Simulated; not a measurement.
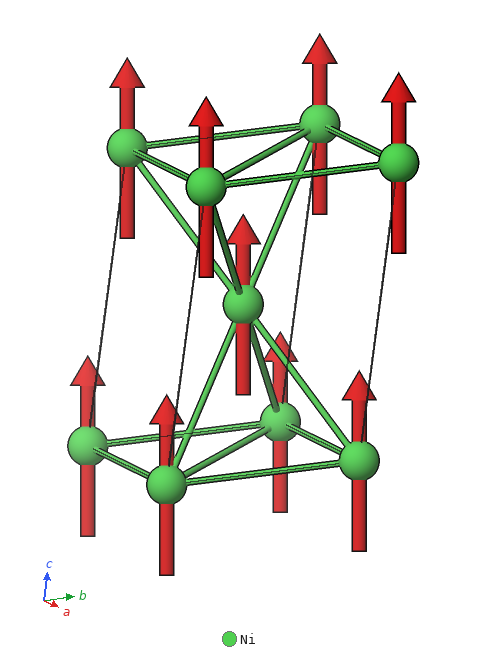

Ball-and-stick drawing of the structure, looking slightly off an axis. The wireframe shows the cell (the run's own, in a reduced setting). Arrows are the site magnetic moments above 0.25 μB; longer means larger, and red and blue are up and down (without spin-orbit coupling the axis itself is arbitrary).

This is the state reached for Ni. Level of theory and settings: DFT PBEsol, scalar-relativistic, plane waves, PAW, wavefunction cutoff 600 eV, k-points about 0.16 Å⁻¹ apart, Gaussian smearing of 0.05 eV, collinear spins.

**What order do the moments form, and how large are they?**

Ferromagnetic (within this cell). Site moments: 2 Ni +0.7 μB. The net spin moment of the whole cell is 1.3 μB.

Origin of the cell: the standard structure of this element. Earlier steps of the study may have refined or changed the cell and positions. The program was used for an electronic-structure calculation on it.

The PBEsol single point behind this (2 atoms in its input) needed 17 s on 4 threads (processor not recorded). The program was a development build.
